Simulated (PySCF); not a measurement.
```xyz
11

C    -1.5248   -0.7119   -0.0121
C    -0.6173    0.3292   -0.5440
S    -0.8465    1.0562   -1.9740
Ge    0.9907    0.8299    0.5138
S     2.4511   -0.8277    0.5106
H    -0.9588   -1.6309    0.1631
H    -1.9145   -0.3920    0.9573
H    -2.3504   -0.9150   -0.6915
H     1.5839    2.0704   -0.1040
H     0.6591    1.0684    1.9682
H     2.5328   -0.8739   -0.8134
```

Geometry: GFN2-xTB.

The calculation used CAM-B3LYP/def2-SVPD, SCF density, gas phase (PySCF).

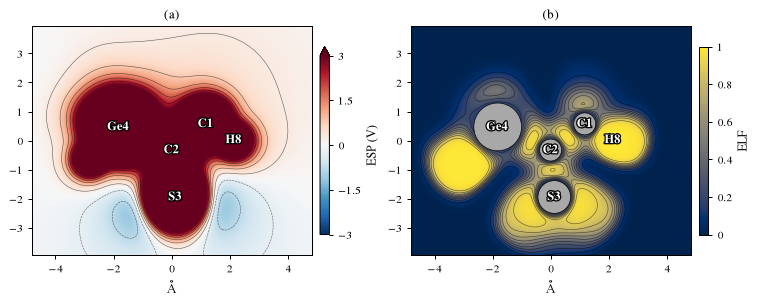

C2H6GeS2 (SMILES C[C](=S)[GeH2][SH]). (a) electrostatic potential; (b) ELF on the plane of atoms C1, C2 and Ge4. Grey discs cover the atomic cores in the ELF map.

What do the fields say about this system?

The plane passes through C, S, Ge and H nuclei.
C–C (1.48 Å): the ELF peaks at about 0.95 between the atoms, as expected for localised, covalent bonding.
C–S (1.62 Å): the ELF peaks at about 0.90 between the atoms (a covalent bond).
C–Ge (1.99 Å): the ELF peaks at about 0.95 in the valence shell of C, 0.7 Å from its nucleus, and is about 0.75 at the midpoint.
C–H (1.09 Å): the ELF climbs to about 1 towards the hydrogen, as it does in any bond to H: a covalent bond by its length.
The ELF also peaks beside S3, away from the bonds: lone-pair regions.
Outside the dense part of the molecule the potential is most negative (−1.1 V) near S3.

The TDDFT CAM-B3LYP/def2-SVPD run behind this (11 atoms in its input) took 30 s of wall time on one thread of Arm Neoverse V2, with a peak memory of 0.76 GiB. The host was shared, so the time is rough.
